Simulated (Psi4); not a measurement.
# Frequency calculation of CH5N (charge +1) (part 1 of 3)

CH5N, charge +1, multiplicity 2, SMILES C[NH2+], computed with SVWN-RPA/6-31G*, UKS (Psi4 1.11).

The geometry was optimised with SVWN-RPA/6-31G*.

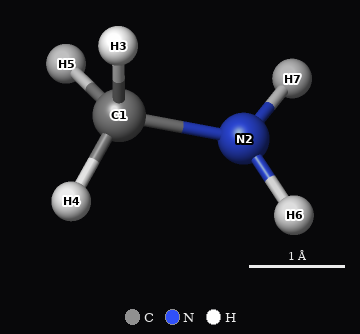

**Figure 1.** The structure (ball-and-stick view, seen at a tilt; atoms are numbered from 1 in the order of the input). Bond lengths as drawn: C–H 1.10 to 1.14 Å, C–N 1.38 Å and H–N 1.03 Å.

Input file (calc.dat):
```
memory 1600 MB

molecule {
  1 2
  C     -0.468154    -0.138197    -0.293890
  N      0.694802     0.226339     0.360729
  H     -1.090478    -0.801497     0.388949
  H     -0.271871    -0.753210    -1.189634
  H     -1.134741     0.730811    -0.467349
  H      1.574651    -0.301083     0.243701
  H      0.721302     1.022143     1.018173
}

set reference uks
set t 400.0
set rotational_symmetry_number 1

e_tot = freq('svwn/6-31G*')
print_variables()
```

Run on 1 thread of AMD EPYC (Zen 5), 192 GiB of memory available, shared host.

Launch command:
```bash
psi4 -n 1 calc.dat calc.out
```

What the program printed:
```
Psi4 1.11 release

gradient() will perform analytic gradient computation.

   => Loading Basis Set <=

    Name: 6-31G*
    Role: ORBITAL
    Keyword: BASIS

         ---------------------------------------------------------
                                   SCF
                              UKS Reference
                        1 Threads,   1525 MiB Core
         ---------------------------------------------------------

  ==> Geometry <==

    Molecular point group: c1
    Full point group: C1

    Geometry (in Angstrom), charge = 1, multiplicity = 2:

       Center              X                  Y                   Z               Mass
    ------------   -----------------  -----------------  -----------------  -----------------
         C           -0.594073072295    -0.183536476903    -0.342804919727    12.000000000000
         N            0.568882927705     0.180999523097     0.311814080273    14.003074004430
         H           -1.216397072295    -0.846836476903     0.340034080273     1.007825032230
         H           -0.397790072295    -0.798549476903    -1.238548919727     1.007825032230
         H           -1.260660072295     0.685471523097    -0.516263919727     1.007825032230
         H            1.448731927705    -0.346422476903     0.194786080273     1.007825032230
         H            0.595382927705     0.976803523097     0.969258080273     1.007825032230

  Running in c1 symmetry.

  Rotational constants: A =      3.49199  B =      0.81588  C =      0.75127 [cm^-1]
  Rotational constants: A = 104687.12893  B =  24459.50596  C =  22522.51321 [MHz]
  Nuclear repulsion =   42.519305699348280

  Charge       = 1
  Multiplicity = 2
  Electrons    = 17
  Nalpha       = 9
  Nbeta        = 8

  ==> Algorithm <==

  SCF Algorithm Type is DF.
  DIIS enabled.
  MOM disabled.
  Fractional occupation disabled.
  Guess Type is SAD.
  Energy threshold   = 1.00e-08
  Density threshold  = 1.00e-08
  Integral threshold = 1.00e-12

  ==> Primary Basis <==

  Basis Set: 6-31G*
    Blend: 6-31G*
    Number of shells: 22
    Number of basis functions: 40
    Number of Cartesian functions: 40
    Spherical Harmonics?: false
    Max angular momentum: 2

  ==> DFT Potential <==

   => LibXC <=

    Version 7.1.2

   => Composite Functional: SVWN <=

    Slater exchange
    Vosko, Wilk & Nusair (VWN5_RPA)

    Deriv               =              1
    GGA                 =          FALSE
    Meta                =          FALSE

    Exchange Hybrid     =          FALSE
    MP2 Hybrid          =          FALSE

   => Exchange Functionals <=

    1.0000         XC_LDA_X

   => Correlation Functionals <=

    1.0000   XC_LDA_C_VWN_RPA

   => LibXC Density Thresholds  <==

    XC_LDA_C_VWN_RPA:  1.00E-15
    XC_LDA_X:  1.00E-15

   => Molecular Quadrature <=

    Radial Scheme          =       TREUTLER
    Pruning Scheme         =           NONE
    Nuclear Scheme         =       TREUTLER

    Blocking Scheme        =         OCTREE
    BS radius alpha        =              1
    Pruning alpha          =              1
    Radial Points          =             75
    Spherical Points       =            302
    Total Points           =         151382
    Total Blocks           =           1204
    Max Points             =            256
    Max Functions          =             40
    Weights Tolerance      =       1.00E-15

   => Loading Basis Set <=

    Name: (6-31G* AUX)
    Role: JKFIT
    Keyword: DF_BASIS_SCF

  ==> Integral Setup <==

  DFHelper Memory: AOs need 0.004 GiB; user supplied 1.075 GiB.
  SCF_SUBTYPE=INCORE selected. In-core MEM_DF algorithm will be used.
  Using in-core AOs.

  ==> MemDFJK: Density-Fitted J/K Matrices <==

    J tasked:                   Yes
    K tasked:                    No
    wK tasked:                   No
    Memory [MiB]:              1100
    Algorithm:                 Core
    Schwarz Cutoff:           1E-12
    Mask sparsity (%):       0.0000
    Fitting Condition:        1E-10

   => Auxiliary Basis Set <=

  Basis Set: (6-31G* AUX)
    Blend: CC-PVDZ-JKFIT
    Number of shells: 93
    Number of basis functions: 287
    Number of Cartesian functions: 287
    Spherical Harmonics?: false
    Max angular momentum: 3

  Cached 100.0% of DFT collocation blocks in 0.042 [GiB].

  Minimum eigenvalue in the overlap matrix is 8.3126927700E-03.
  Reciprocal condition number of the overlap matrix is 1.3202963260E-03.
    Using symmetric orthogonalization.

  ==> Pre-Iterations <==

  SCF Guess: Superposition of Atomic Densities via on-the-fly atomic UHF (no occupation information).

   -------------------------
    Irrep   Nso     Nmo
   -------------------------
     A         40      40
   -------------------------
    Total      40      40
   -------------------------

  ==> Iterations <==

                           Total Energy        Delta E     RMS |[F,P]|

   @DF-UKS iter SAD:   -95.01190219093574   -9.50119e+01   0.00000e+00
   @DF-UKS iter   1:   -94.85203916799442    1.59863e-01   1.40113e-02 DIIS/ADIIS
   @DF-UKS iter   2:   -94.72702841326107    1.25011e-01   1.84399e-02 DIIS/ADIIS
   @DF-UKS iter   3:   -94.99801230985496   -2.70984e-01   1.98678e-03 DIIS/ADIIS
   @DF-UKS iter   4:   -95.00014485729051   -2.13255e-03   1.36208e-03 DIIS/ADIIS
   @DF-UKS iter   5:   -95.00153265184208   -1.38779e-03   1.22607e-04 DIIS/ADIIS
   @DF-UKS iter   6:   -95.00154852624404   -1.58744e-05   1.46666e-05 DIIS
   @DF-UKS iter   7:   -95.00154875807353   -2.31829e-07   6.16853e-06 DIIS
   @DF-UKS iter   8:   -95.00154880142000   -4.33465e-08   1.39284e-06 DIIS
   @DF-UKS iter   9:   -95.00154880337199   -1.95199e-09   3.10758e-07 DIIS
   @DF-UKS iter  10:   -95.00154880346530   -9.33085e-11   5.05433e-08 DIIS
   @DF-UKS iter  11:   -95.00154880346813   -2.82796e-12   6.82521e-09 DIIS
  Energy and wave function converged.

  ==> Post-Iterations <==

   Electrons on quadrature grid:
      Nalpha   =    8.9999990024 ; deviation = -9.976e-07
      Nbeta    =    7.9999991098 ; deviation = -8.902e-07
      Ntotal   =   16.9999981122 ; deviation = -1.888e-06

   @Spin Contamination Metric:   1.773584332E-03
   @S^2 Expected:                7.500000000E-01
   @S^2 Observed:                7.517735843E-01
   @S   Expected:                5.000000000E-01
   @S   Observed:                5.000000000E-01

    Orbital Energies [Eh]
    ---------------------

    Alpha Occupied:

       1A    -14.258874     2A    -10.106968     3A     -1.157599
       4A     -0.910014     5A     -0.796374     6A     -0.732530
       7A     -0.687249     8A     -0.625187     9A     -0.535519

    Alpha Virtual:

      10A     -0.219330    11A     -0.172237    12A     -0.146032
      13A     -0.126941    14A     -0.078035    15A     -0.074724
      16A      0.197490    17A      0.239541    18A      0.240633
      19A      0.345165    20A      0.372679    21A      0.474924
      22A      0.483252    23A      0.518321    24A      0.534176
      25A      0.613041    26A      0.667968    27A      0.688078
      28A      0.997733    29A      1.060697    30A      1.213624
      31A      1.470713    32A      1.610460    33A      1.699826
      34A      1.754893    35A      1.852815    36A      1.971405
      37A      2.167258    38A      2.230940    39A      3.311113
      40A      3.843896

    Beta Occupied:

       1A    -14.242856     2A    -10.105866     3A     -1.132098
       4A     -0.896027     5A     -0.783039     6A     -0.718603
       7A     -0.659058     8A     -0.619321

    Beta Virtual:

       9A     -0.484149    10A     -0.210163    11A     -0.166944
      12A     -0.135997    13A     -0.118242    14A     -0.071807
      15A     -0.065767    16A      0.204000    17A      0.242940
      18A      0.255818    19A      0.378289    20A      0.389274
      21A      0.484644    22A      0.491642    23A      0.536670
      24A      0.545825    25A      0.624848    26A      0.679171
      27A      0.696745    28A      1.014513    29A      1.082998
      30A      1.253066    31A      1.476487    32A      1.638377
      33A      1.712603    34A      1.765087    35A      1.881107
      36A      1.993048    37A      2.178057    38A      2.246654
      39A      3.342957    40A      3.850588

    Final Occupation by Irrep:
              A
    DOCC [     8 ]
    SOCC [     1 ]
    NA   [     9 ]
    NB   [     8 ]

  @DF-UKS Final Energy:   -95.00154880346813

   => Energetics <=

    Nuclear Repulsion Energy =             42.5193056993482799
    One-Electron Energy =                -206.8966690658541552
    Two-Electron Energy =                  82.6590413238354387
    DFT Exchange-Correlation Energy =     -13.2832267607976959
    Empirical Dispersion Energy =           0.0000000000000000
    VV10 Nonlocal Energy =                  0.0000000000000000
    Total Energy =                        -95.0015488034681255

  UHF NO Occupations:
  HONO-2 :    7  A 1.9997300
  HONO-1 :    8  A 1.9997135
  HONO-0 :    9  A 1.0000000
  LUNO+0 :   10  A 0.0002865
  LUNO+1 :   11  A 0.0002700
  LUNO+2 :   12  A 0.0001798
  LUNO+3 :   13  A 0.0001276

Computation Completed

Properties will be evaluated at   0.000000,   0.000000,   0.000000 [a0]

Properties computed using the SCF density matrix

 Multipole Moments:

 ------------------------------------------------------------------------------------
     Multipole            Electronic (a.u.)      Nuclear  (a.u.)        Total (a.u.)
 ------------------------------------------------------------------------------------

 L = 1.  Multiply by 2.5417464519 to convert [e a0] to [Debye]
 Dipole X            :          1.0266716           -0.7804386            0.2462330
 Dipole Y            :          0.3389941           -0.3094532            0.0295409
 Dipole Z            :          0.5240303           -0.2359617            0.2880686
 Magnitude           :                                                    0.3801143

 ------------------------------------------------------------------------------------

	total time  =          2 seconds =       0.03 minutes

         ------------------------------------------------------------
                                   SCF GRAD
         ------------------------------------------------------------

  ==> Geometry <==

    Molecular point group: c1
    Full point group: C1

    Geometry (in Angstrom), charge = 1, multiplicity = 2:

       Center              X                  Y                   Z               Mass
    ------------   -----------------  -----------------  -----------------  -----------------
         C           -0.594073072295    -0.183536476903    -0.342804919727    12.000000000000
         N            0.568882927705     0.180999523097     0.311814080273    14.003074004430
         H           -1.216397072295    -0.846836476903     0.340034080273     1.007825032230
         H           -0.397790072295    -0.798549476903    -1.238548919727     1.007825032230
         H           -1.260660072295     0.685471523097    -0.516263919727     1.007825032230
         H            1.448731927705    -0.346422476903     0.194786080273     1.007825032230
         H            0.595382927705     0.976803523097     0.969258080273     1.007825032230

  Nuclear repulsion =   42.519305699348280

  ==> Basis Set <==

  Basis Set: 6-31G*
    Blend: 6-31G*
    Number of shells: 22
    Number of basis functions: 40
    Number of Cartesian functions: 40
    Spherical Harmonics?: false
    Max angular momentum: 2

  ==> DFJKGrad: Density-Fitted SCF Gradients <==

    Gradient:                    1
    J tasked:                  Yes
    K tasked:                   No
    wK tasked:                  No
    Integrals threads:           1
    Memory [MiB]:             1144
    Schwarz Cutoff:          1E-12
    Fitting Condition:       1E-10

   => Auxiliary Basis Set <=

  Basis Set: (6-31G* AUX)
    Blend: CC-PVDZ-JKFIT
    Number of shells: 93
    Number of basis functions: 287
    Number of Cartesian functions: 287
    Spherical Harmonics?: false
    Max angular momentum: 3

  ==> DFT Potential <==

   => LibXC <=

    Version 7.1.2

   => Composite Functional: SVWN <=

    Slater exchange
    Vosko, Wilk & Nusair (VWN5_RPA)

    Deriv               =              1
    GGA                 =          FALSE
    Meta                =          FALSE

    Exchange Hybrid     =          FALSE
    MP2 Hybrid          =          FALSE

   => Exchange Functionals <=

    1.0000         XC_LDA_X

   => Correlation Functionals <=

    1.0000   XC_LDA_C_VWN_RPA

   => LibXC Density Thresholds  <==

    XC_LDA_C_VWN_RPA:  1.00E-15
    XC_LDA_X:  1.00E-15

   => Molecular Quadrature <=

    Radial Scheme          =       TREUTLER
    Pruning Scheme         =           NONE
    Nuclear Scheme         =       TREUTLER

    Blocking Scheme        =         OCTREE
    BS radius alpha        =              1
    Pruning alpha          =              1
    Radial Points          =             75
    Spherical Points       =            302
    Total Points           =         151382
    Total Blocks           =           1204
    Max Points             =            256
    Max Functions          =             40
    Weights Tolerance      =       1.00E-15

  -Total Gradient:
     Atom            X                  Y                   Z
    ------   -----------------  -----------------  -----------------
       1        0.000285637202     0.000220658257    -0.000018362915
       2       -0.000210229468    -0.000070152757    -0.000109964102
       3       -0.000076447945    -0.000095485459     0.000047628399
       4       -0.000025368801    -0.000038267331     0.000014295342
       5       -0.000028687410    -0.000028431397     0.000031495587
       6        0.000022523911    -0.000004186404     0.000028943075
       7        0.000033222789     0.000017776778     0.000004845581

	total time  =          1 seconds =       0.02 minutes

  Based on options and gradient (rms=1.02E-04), recommend projecting translations and projecting rotations.
hessian() will perform analytic frequency computation.

   => Loading Basis Set <=

    Name: 6-31G*
    Role: ORBITAL
    Keyword: BASIS

         ---------------------------------------------------------
                                   SCF
                              UKS Reference
                        1 Threads,   1525 MiB Core
         ---------------------------------------------------------

  ==> Geometry <==

    Molecular point group: c1
    Full point group: C1

    Geometry (in Angstrom), charge = 1, multiplicity = 2:

       Center              X                  Y                   Z               Mass
    ------------   -----------------  -----------------  -----------------  -----------------
         C           -0.594073072295    -0.183536476903    -0.342804919727    12.000000000000
         N            0.568882927705     0.180999523097     0.311814080273    14.003074004430
         H           -1.216397072295    -0.846836476903     0.340034080273     1.007825032230
         H           -0.397790072295    -0.798549476903    -1.238548919727     1.007825032230
         H           -1.260660072295     0.685471523097    -0.516263919727     1.007825032230
         H            1.448731927705    -0.346422476903     0.194786080273     1.007825032230
         H            0.595382927705     0.976803523097     0.969258080273     1.007825032230

  Running in c1 symmetry.

  Rotational constants: A =      3.49199  B =      0.81588  C =      0.75127 [cm^-1]
  Rotational constants: A = 104687.12893  B =  24459.50596  C =  22522.51321 [MHz]
  Nuclear repulsion =   42.519305699348280

  Charge       = 1
  Multiplicity = 2
  Electrons    = 17
  Nalpha       = 9
  Nbeta        = 8

  ==> Algorithm <==

  SCF Algorithm Type is DF.
  DIIS enabled.
  MOM disabled.
  Fractional occupation disabled.
  Guess Type is SAD.
  Energy threshold   = 1.00e-08
  Density threshold  = 1.00e-08
  Integral threshold = 1.00e-12

  ==> Primary Basis <==

  Basis Set: 6-31G*
    Blend: 6-31G*
    Number of shells: 22
    Number of basis functions: 40
    Number of Cartesian functions: 40
    Spherical Harmonics?: false
    Max angular momentum: 2

  ==> DFT Potential <==

   => LibXC <=

    Version 7.1.2

   => Composite Functional: SVWN <=

    Slater exchange
    Vosko, Wilk & Nusair (VWN5_RPA)

    Deriv               =              1
    GGA                 =          FALSE
    Meta                =          FALSE

    Exchange Hybrid     =          FALSE
    MP2 Hybrid          =          FALSE

   => Exchange Functionals <=

    1.0000         XC_LDA_X

   => Correlation Functionals <=

    1.0000   XC_LDA_C_VWN_RPA

   => LibXC Density Thresholds  <==

    XC_LDA_C_VWN_RPA:  1.00E-15
    XC_LDA_X:  1.00E-15

   => Molecular Quadrature <=

    Radial Scheme          =       TREUTLER
    Pruning Scheme         =           NONE
    Nuclear Scheme         =       TREUTLER

    Blocking Scheme        =         OCTREE
    BS radius alpha        =              1
    Pruning alpha          =              1
    Radial Points          =             75
    Spherical Points       =            302
    Total Points           =         151382
    Total Blocks           =           1204
    Max Points             =            256
    Max Functions          =             40
    Weights Tolerance      =       1.00E-15

   => Loading Basis Set <=
```

Run time: the Psi4 run behind this (7 atoms in its input) needed 53 s of wall time on one thread of AMD EPYC 9R45 (Zen 5). The machine was shared, so the time is rough.
